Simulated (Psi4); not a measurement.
## P₃H₃ (charge −1): energy and gradient calculation (part 2 of 2)

The same run, continued: P₃H₃ (cyclo-(PH)3), charge −1, multiplicity 2; r2SCAN/6-311+G**, UKS (Psi4 1.11). The geometry is that of the parent species in another charge or spin state. The geometry comes from this level: GFN2-xTB.

Geometry of the input (Å):
```
P  1.0798  -0.4363  0.5585
P  -0.1559  1.2816  -0.0392
P  -0.4382  -0.6540  -0.9740
H  0.2518  -0.9037  1.5873
H  -1.1856  1.0944  0.8921
H  0.4481  -0.3820  -2.0246
```

**Log, continued**
```
  UHF NO Occupations:
  HONO-2 :   23  A 1.9998999
  HONO-1 :   24  A 1.9993485
  HONO-0 :   25  A 1.0000000
  LUNO+0 :   26  A 0.0006515
  LUNO+1 :   27  A 0.0001001
  LUNO+2 :   28  A 0.0000853
  LUNO+3 :   29  A 0.0000379

Computation Completed

Properties will be evaluated at   0.000000,   0.000000,   0.000000 [a0]

Properties computed using the SCF density matrix

 Multipole Moments:

 ------------------------------------------------------------------------------------
     Multipole            Electronic (a.u.)      Nuclear  (a.u.)        Total (a.u.)
 ------------------------------------------------------------------------------------

 L = 1.  Multiply by 2.5417464519 to convert [e a0] to [Debye]
 Dipole X            :         -1.3097669            1.2946739           -0.0150930
 Dipole Y            :         -0.0954623           -0.0823578           -0.1778202
 Dipole Z            :          0.0002117           -0.0001309            0.0000808
 Magnitude           :                                                    0.1784596

 ------------------------------------------------------------------------------------

	total time  =        214 seconds =       3.57 minutes

         ------------------------------------------------------------
                                   SCF GRAD
         ------------------------------------------------------------

  ==> Geometry <==

    Molecular point group: c1
    Full point group: C1

    Geometry (in Angstrom), charge = -1, multiplicity = 2:

       Center              X                  Y                   Z               Mass
    ------------   -----------------  -----------------  -----------------  -----------------
         P           -0.014515139037     0.623761440741    -1.099460174320    30.973761998420
         P           -0.014515139037     0.623761440741     1.099441825680    30.973761998420
         P           -0.014515139037    -1.244752836103     0.000022750655    30.973761998420
         H            1.374807212787     0.634804965733    -1.278869920107     1.007825032230
         H            1.374814778007     0.634824919975     1.278729249304     1.007825032230
         H           -1.411328792512    -1.354762446973     0.000005382481     1.007825032230

  Nuclear repulsion =  199.171741368046042

  ==> Basis Set <==

  Basis Set: 6-311+G**
    Blend: 6-311+G**
    Number of shells: 54
    Number of basis functions: 108
    Number of Cartesian functions: 111
    Spherical Harmonics?: true
    Max angular momentum: 2

  ==> DirectJKGrad: Integral-Direct SCF Gradients <==

    Gradient:                    1
    J tasked:                  Yes
    K tasked:                   No
    wK tasked:                  No
    Integrals threads:           1
    Schwarz Cutoff:          1E-12

  ==> DFT Potential <==

   => LibXC <=

    Version 7.1.2

   => Composite Functional: R2SCAN <=

    r2SCAN Meta-GGA XC Functional  (0.1021/acs.jpclett.0c02405)

    Deriv               =              1
    GGA                 =           TRUE
    Meta                =           TRUE

    Exchange Hybrid     =          FALSE
    MP2 Hybrid          =          FALSE

   => Exchange Functionals <=

    1.0000   XC_MGGA_X_R2SCAN

   => Correlation Functionals <=

    1.0000   XC_MGGA_C_R2SCAN

   => LibXC Density Thresholds  <==

    XC_MGGA_C_R2SCAN:  1.00E-15
    XC_MGGA_X_R2SCAN:  1.00E-11

   => Molecular Quadrature <=

    Radial Scheme          =       TREUTLER
    Pruning Scheme         =           NONE
    Nuclear Scheme         =       TREUTLER

    Blocking Scheme        =         OCTREE
    BS radius alpha        =              1
    Pruning alpha          =              1
    Radial Points          =             99
    Spherical Points       =            590
    Total Points           =         337634
    Total Blocks           =           2489
    Max Points             =            256
    Max Functions          =            100
    Weights Tolerance      =       1.00E-15

  -Total Gradient:
     Atom            X                  Y                   Z
    ------   -----------------  -----------------  -----------------
       1        0.010097181370    -0.009177186126     0.053545124852
       2        0.010097153452    -0.009185061060    -0.053548712760
       3       -0.011201393126     0.015428291120     0.000004810745
       4       -0.009907390407     0.000555768396     0.002454126505
       5       -0.009908461593     0.000555285456    -0.002454918694
       6        0.010815719838     0.001715328568    -0.000000543416

	total time  =         27 seconds =       0.45 minutes

Properties will be evaluated at   0.000000,   0.000000,   0.000000 [a0]

Properties computed using the R2SCAN density matrix

 Multipole Moments:

 ------------------------------------------------------------------------------------
     Multipole            Electronic (a.u.)      Nuclear  (a.u.)        Total (a.u.)
 ------------------------------------------------------------------------------------

 L = 1.  Multiply by 2.5417464519 to convert [e a0] to [Debye]
 Dipole X            :         -1.3097669            1.2946739           -0.0150930
 Dipole Y            :         -0.0954623           -0.0823578           -0.1778202
 Dipole Z            :          0.0002117           -0.0001309            0.0000808
 Magnitude           :                                                    0.1784596

 ------------------------------------------------------------------------------------
  Lowdin Charges: (a.u.)
   Center  Symbol    Alpha    Beta     Spin     Total
       1     P     7.86030  7.44359  0.41671 -0.30389
       2     P     7.86031  7.44358  0.41673 -0.30389
       3     P     7.65533  7.49283  0.16250 -0.14815
       4     H     0.54212  0.53974  0.00238 -0.08185
       5     H     0.54212  0.53974  0.00238 -0.08186
       6     H     0.53982  0.54053 -0.00071 -0.08036

  Total alpha = 25.00000, Total beta = 24.00000, Total charge = -1.00000

  Mayer Bond Indices:

  Total Bond Index:
  Irrep: 1 Size: 6 x 6

                 1                   2                   3                   4                   5

    1     0.00000000000000     0.99120546176100     1.15474107056490     0.94333408418599    -0.01675412932250
    2     0.99120546176100     0.00000000000000     1.15489490296580    -0.01673066021054     0.94334291375742
    3     1.15474107056490     1.15489490296580     0.00000000000000     0.00601064360522     0.00599466964728
    4     0.94333408418599    -0.01673066021054     0.00601064360522     0.00000000000000     0.00207611547516
    5    -0.01675412932250     0.94334291375742     0.00599466964728     0.00207611547516     0.00000000000000
    6     0.00608575682949     0.00608140624754     0.88475725088899     0.01025802608690     0.01026007574032

                 6

    1     0.00608575682949
    2     0.00608140624754
    3     0.88475725088899
    4     0.01025802608690
    5     0.01026007574032
    6     0.00000000000000

  Alpha Contribution:
  Irrep: 1 Size: 6 x 6

                 1                   2                   3                   4                   5

    1     0.00000000000000     0.58344631923043     0.65673661610331     0.49187312708679    -0.01946278231309
    2     0.58344631923043     0.00000000000000     0.65690420243111    -0.01943248974595     0.49188981024219
    3     0.65673661610331     0.65690420243111     0.00000000000000     0.00271416645015     0.00269787429659
    4     0.49187312708679    -0.01943248974595     0.00271416645015     0.00000000000000     0.00101145957058
    5    -0.01946278231309     0.49188981024219     0.00269787429659     0.00101145957058     0.00000000000000
    6     0.00282892077646     0.00282429603920     0.44373502277116     0.00521419814644     0.00521528937156

                 6

    1     0.00282892077646
    2     0.00282429603920
    3     0.44373502277116
    4     0.00521419814644
    5     0.00521528937156
    6     0.00000000000000

  Beta Contribution:
  Irrep: 1 Size: 6 x 6

                 1                   2                   3                   4                   5

    1     0.00000000000000     0.40775914253056     0.49800445446160     0.45146095709920     0.00270865299059
    2     0.40775914253056     0.00000000000000     0.49799070053470     0.00270182953542     0.45145310351523
    3     0.49800445446160     0.49799070053470     0.00000000000000     0.00329647715507     0.00329679535069
    4     0.45146095709920     0.00270182953542     0.00329647715507     0.00000000000000     0.00106465590458
    5     0.00270865299059     0.45145310351523     0.00329679535069     0.00106465590458     0.00000000000000
    6     0.00325683605302     0.00325711020834     0.44102222811784     0.00504382794046     0.00504478636876

                 6

    1     0.00325683605302
    2     0.00325711020834
    3     0.44102222811784
    4     0.00504382794046
    5     0.00504478636876
    6     0.00000000000000

  Atomic Valences:

 #  #
 Irrep: 1
      1:    3.078612244018875
      2:    3.078794024521220
      3:    3.206398537672198
      4:    0.944948209142728
      5:    0.944919645297682
      6:    0.917442515793229

  Variable Map:
  ----------------------------------------------------------------------------
  "CURRENT ENERGY"              =>   -1025.774397559478
  "CURRENT REFERENCE ENERGY"    =>   -1025.774397559478
  "DD SOLVATION ENERGY"         =>       0.000000000000
  "DFT FUNCTIONAL TOTAL ENERGY" =>   -1025.774397559478
  "DFT TOTAL ENERGY"            =>   -1025.774397559478
  "DFT VV10 ENERGY"             =>       0.000000000000
  "DFT XC ENERGY"               =>     -70.979852469219
  "GRID ELECTRONS ALPHA"        =>      25.000007055472
  "GRID ELECTRONS BETA"         =>      24.000000611703
  "GRID ELECTRONS TOTAL"        =>      49.000007667175
  "NUCLEAR REPULSION ENERGY"    =>     199.171741368046
  "ONE-ELECTRON ENERGY"         =>   -1822.409533591266
  "PCM POLARIZATION ENERGY"     =>       0.000000000000
  "PE ENERGY"                   =>       0.000000000000
  "SCF ITERATION ENERGY"        =>   -1025.774397559478
  "SCF ITERATIONS"              =>      18.000000000000
  "SCF TOTAL ENERGY"            =>   -1025.774397559478
  "TWO-ELECTRON ENERGY"         =>     668.443247132961
  "XC GRID RADIAL POINTS"       =>      99.000000000000
  "XC GRID SPHERICAL POINTS"    =>     590.000000000000
  "XC GRID TOTAL POINTS"        =>  337634.000000000000

  Array Variable Map:
  ----------------------------------------------------------------------------
  "CURRENT DIPOLE"              =>      -0.015092987677 ... 0.000080811719 1 by 3
  "CURRENT GRADIENT"            =>       0.010097181370 ... -0.000000543416 6 by 3
  "DFT TOTAL GRADIENT"          =>       0.010097181370 ... -0.000000543416 6 by 3
  "R2SCAN DIPOLE"               =>      -0.015092987677 ... 0.000080811719 1 by 3
  "SCF DIPOLE"                  =>      -0.015092987677 ... 0.000080811719 1 by 3
  "SCF TOTAL ENERGIES"          =>   -1025.690706724486 ... -1025.774397559478 1 by 19
  "SCF TOTAL GRADIENT"          =>       0.010097181370 ... -0.000000543416 6 by 3

    Psi4 run time: 0:04:01.11
```

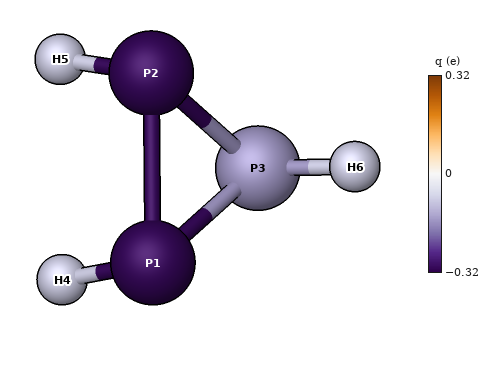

**Figure 1.** Löwdin charges, as the colour of each atom (ball-and-stick view, seen at a tilt; atoms are numbered from 1 in the order of the input). By element: P −0.30 to −0.15 and H −0.08 e.

**Key numbers**

| quantity | value |
| --- | --- |
| outcome | converged |
| total energy | −1025.774398 hartree |
| basis functions | 108 |
| largest force | 2.842 eV/Å |
| ⟨S²⟩ | 0.752 |
| wall time | 4.1 min |
| peak memory | 0.6 GiB |

**Notes**

Also noted for this run: unbound anion.

Hardware used: one thread of Intel Xeon at 2.5 GHz (Skylake/Cascade Lake). The host was shared with other jobs.
